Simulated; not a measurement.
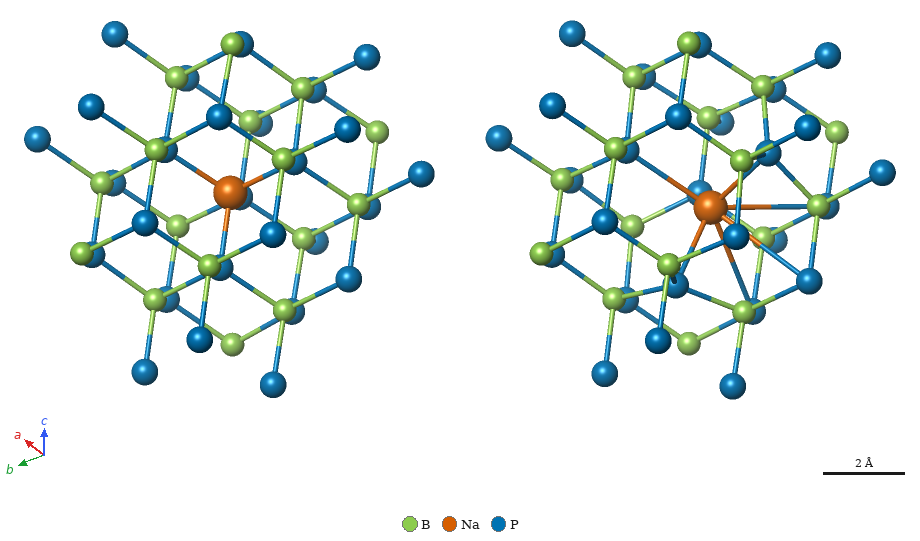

Two geometries of a defect cell of composition B₃₀NaP₃₂ (cell charge +1), drawn at one scale. One is the start of a relaxation, the other its converged end. A ball-and-stick model of the atoms within 5.0 Å of the atom that moves most (axes of the cell of the calculation (origin shifted)), seen from a free direction.

Computed with an electronic-structure code, DFT, PBEsol, PAW, plane waves. Settings: plane-wave cutoff 420 eV; k-point mesh 1 × 1 × 1; mesh shifted by (0.25, 0.25, 0.25); collinear spin; atoms relaxed in a fixed cell; force threshold 0.03 eV/Å; at most 80 steps.

### Which of the two is the end point?

The right one is the relaxed one. The energy falls by 6.964 eV per cell of the calculation in 7 geometry steps. The largest force component goes from 5.8 to 0.019 eV/Å. The largest move is that of the Na atom, 0.65 Å along [−1 −1 −1]. By element the largest moves are Na 0.65 Å, P 0.59 Å, B 0.14 Å. The lattice vectors keep their values. Among the contacts that change: Na–P 1.993 → 2.594 Å, Na–P 3.750 → 3.154 Å, P–P 3.230 → 2.786 Å, P–P 3.218 → 2.799 Å. Bond angles that change, for instance: B–P–Na 110.4° → 76.8°, B–P–Na 109.7° → 79.7°, P–Na–P 111.2° → 92.9°. The program noted that the starting moments weren't kept. Cost: 120 s on 7 threads of Arm Neoverse-V2, peak memory 2 GiB.

Limits of the set-up: the cell is charged, on a uniform background, and energies carry no finite-size correction.
